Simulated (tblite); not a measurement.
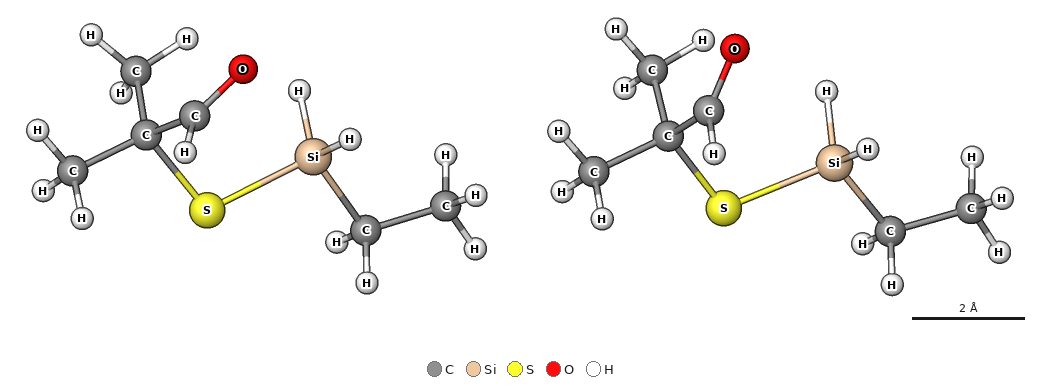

Two geometries of C6H14OSSi, drawn at one scale. One is the start of a relaxation, the other its converged end. Style: ball-and-stick. Shown at a tilt.

Theory: GFN2-xTB geometry optimisation, gas phase (tblite). 

**Which one is relaxed?**

The left one is the relaxed one. The energy falls by 0.227 eV in 94 geometry steps. The largest move after the best rigid fit is that of the O atom, 0.68 Å. By element the largest moves are O 0.68 Å, H 0.32 Å, S 0.19 Å, C 0.16 Å, Si 0.13 Å. Among the contacts that change: C–Si 1.851 → 1.895 Å, H–Si 1.492 → 1.460 Å, C–C 1.525 → 1.495 Å, C–S 1.836 → 1.864 Å. Among the angles between lasting bonds that change: S–C–C 109.7° → 96.6°, C–Si–S 108.7° → 103.1°, C–C–C 108.3° → 113.1°. Among other motions, groups turn about C–C by about 20°.

Run time: the GFN2-xTB geometry optimisation behind this (23 atoms in its input) took 1.6 s of wall time on one thread of Arm Neoverse N1, with a peak memory of 0.18 GiB. The host was shared with other jobs, which can slow a run.
